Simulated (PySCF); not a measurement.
NMR shielding calculation, with input and output: CH$_{10}$N$_{2}$OSi$_{2}$

CH$_{10}$N$_{2}$OSi$_{2}$, computed with GIAO PBE0/pcSseg-1 NMR shielding, non-relativistic, gas phase (PySCF 2.14.0).

The geometry comes from this level: GFN2-xTB. Figures and captions count atoms from 1; the log counts them from 0 in places.

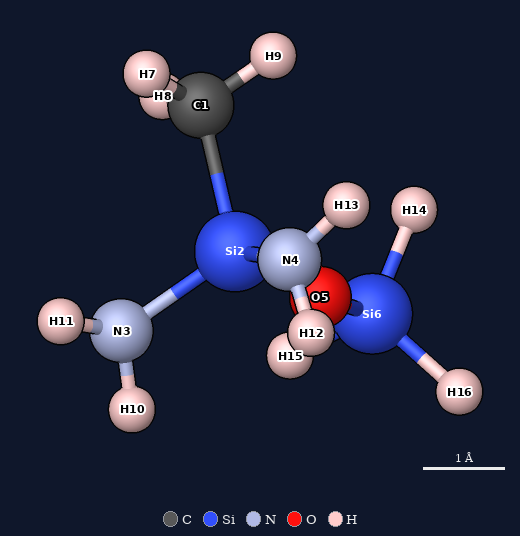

**Figure 1.** The structure (ball-and-stick view, seen at a tilt; atoms are numbered from 1 in the order of the input).

## Input file
```
{"job": {"kind": "nmr", "xc": "PBE0", "basis": "pcSseg-1"}, "charge": 0, "multiplicity": 1}
C     -0.651802     1.644468     0.817015
Si    -0.615188    -0.092890     0.074485
N     -1.326572    -0.082485    -1.496683
N     -1.429702    -1.155274     1.173434
O      0.925980    -0.590322    -0.165120
Si     2.474459    -0.461175    -0.593046
H     -1.668619     1.965631     1.012059
H     -0.197671     2.362904     0.143469
H     -0.106919     1.680558     1.754812
H     -1.063708    -0.813635    -2.136731
H     -2.312328     0.103618    -1.569832
H     -1.519030    -2.126530     0.919345
H     -1.208127    -1.087939     2.153510
H      3.135449     0.469172     0.324705
H      2.560791     0.014124    -1.974367
H      2.995387    -1.821280    -0.448466
```

The first line tells a small driver script what to run in PySCF; the rest is the geometry in Å.

Machine: 1 CPU thread, shared host.

Launch command:
```bash
OMP_NUM_THREADS=1 python <driver script> task.json out
```

## Log
```
coarse grid: 13744 points
cycle   1  E = -807.2367444910  dE =  5.139e-01  |g| = 9.360e-01  |ddm| = 3.551e+00
cycle   2  E = -807.0537623060  dE =  1.830e-01  |g| = 1.352e+00  |ddm| = 1.684e+00
cycle   3  E = -807.3988704879  dE = -3.451e-01  |g| = 1.573e-01  |ddm| = 1.153e+00
cycle   4  E = -807.4033101969  dE = -4.440e-03  |g| = 4.576e-02  |ddm| = 1.356e-01
cycle   5  E = -807.4037168099  dE = -4.066e-04  |g| = 9.676e-03  |ddm| = 3.611e-02
cycle   6  E = -807.4037343854  dE = -1.758e-05  |g| = 3.110e-03  |ddm| = 9.253e-03
cycle   7  E = -807.4037366341  dE = -2.249e-06  |g| = 4.018e-04  |ddm| = 2.561e-03
final grid: 121976 points
cycle   8  E = -807.4409212165  dE = -1.535e-05  |g| = 1.105e-02  |ddm| = 1.742e-02
cycle   9  E = -807.4408957221  dE =  2.549e-05  |g| = 1.608e-02  |ddm| = 1.765e-02
cycle  10  E = -807.4409448115  dE = -4.909e-05  |g| = 1.359e-03  |ddm| = 1.081e-02
cycle  11  E = -807.4409451717  dE = -3.602e-07  |g| = 1.708e-04  |ddm| = 1.049e-03
cycle  12  E = -807.4409451762  dE = -4.514e-09  |g| = 5.849e-05  |ddm| = 1.554e-04
cycle  13  E = -807.4409451768  dE = -5.664e-10  |g| = 2.238e-05  |ddm| = 5.496e-05
```

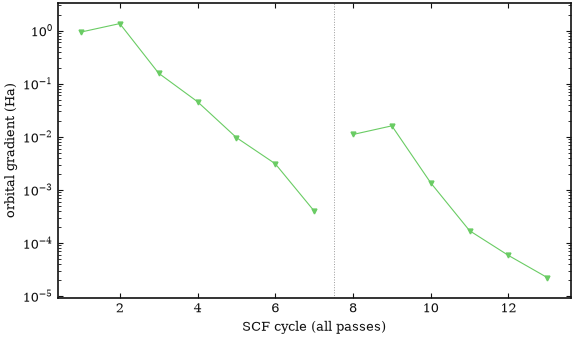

**Figure 2.** Convergence of the self-consistent field: orbital gradient against the SCF cycle. The dotted line marks the change from a coarse to the final integration grid. The first 7 cycles use a coarse grid, the final grid takes over at cycle 8, and the field converges after 13 cycles in all.

```
converged SCF energy = -807.4409451768

GIAO shielding tensors (ppm)
atom      isotropic    diamagn.    paramagn.     s11        s22        s33       span
  0 C      189.074     257.212     -68.138    181.506    188.592    197.124     15.618
  1 Si     376.970     881.076    -504.106    351.760    382.091    397.059     45.299
  2 N      244.341     318.639     -74.298    208.806    251.345    272.871     64.065
  3 N      228.352     320.369     -92.017    205.544    214.542    264.971     59.427
  4 O      289.562     401.860    -112.298    247.444    304.520    316.721     69.277
  5 Si     397.523     880.591    -483.068    360.818    363.285    468.466    107.648
  6 H       31.713      30.888       0.825     27.438     29.125     38.574     11.136
  7 H       31.752      32.633      -0.882     27.629     29.171     38.455     10.826
  8 H       31.827      32.753      -0.926     27.857     29.315     38.308     10.451
  9 H       31.184      32.216      -1.033     24.383     27.382     41.786     17.402
 10 H       31.594      30.931       0.662     24.499     27.128     43.154     18.656
 11 H       31.080      31.754      -0.674     24.798     26.655     41.788     16.990
 12 H       31.000      32.416      -1.416     24.511     27.320     41.169     16.658
 13 H       26.572      30.065      -3.493     22.855     25.203     31.657      8.801
 14 H       26.556      29.854      -3.298     22.902     25.091     31.677      8.775
 15 H       26.614      29.403      -2.789     22.861     24.846     32.135      9.273
```

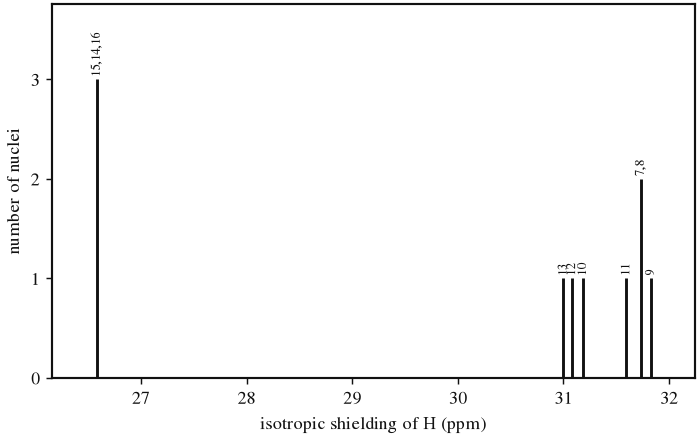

**Figure 3.** Isotropic shieldings of the hydrogen nuclei in this fixed geometry, labelled by atom number; shielding grows to the right, so chemical shift grows to the left. The least shielded is H15 (26.6 ppm), the most shielded H9 (31.8 ppm).

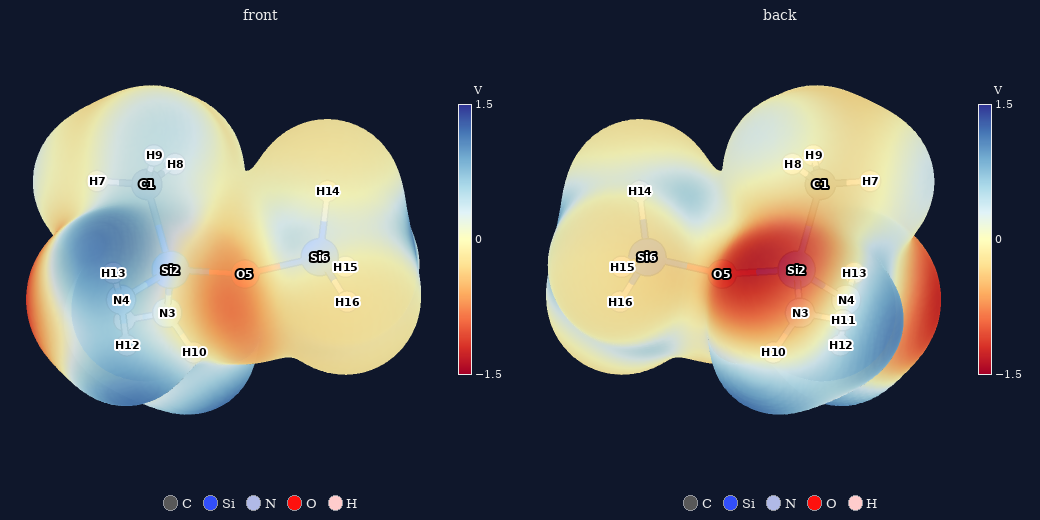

**Figure 4.** The molecular electrostatic potential painted on the density surface at 0.001 e/bohr³, seen face on and from behind; red is negative and blue positive. Its dipole moment is 1.05 D.

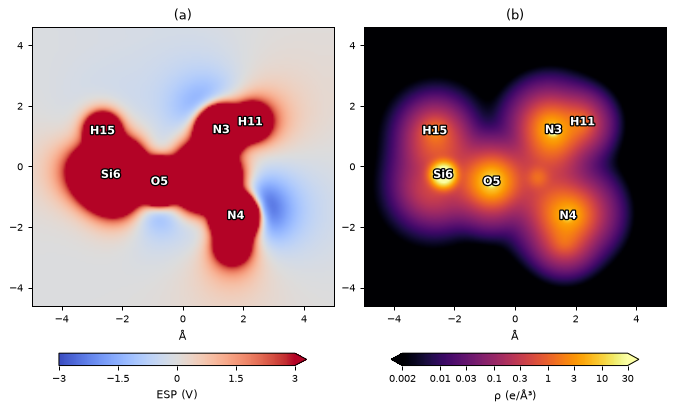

**Figure 5.** (a) molecular electrostatic potential; (b) total electron density on the plane of atoms O5, Si6 and H15. The section cuts through N, O, Si and H sites. Si–O (1.61 Å): ρ at the midpoint is about 1.2 e/Å³. Si–H (1.46 Å): ρ is about 0.82 e/Å³ halfway.

## Results in brief

| quantity | value |
| --- | --- |
| outcome | converged |
| total energy | −807.440945 hartree |
| HOMO | −7.15 eV |
| LUMO | 0.51 eV |
| dipole moment | 1.05 D |
| isotropic shielding, C | 189.1 ppm |
| isotropic shielding, Si | 377.0 to 397.5 ppm |
| isotropic shielding, N | 228.4 to 244.3 ppm |
| isotropic shielding, O | 289.6 ppm |
| isotropic shielding, H | 26.6 to 31.8 ppm |
| wall time | 41 s |
| peak memory | 0.75 GiB |

Hardware used: one thread of Arm Neoverse N1. The machine was shared with other jobs.
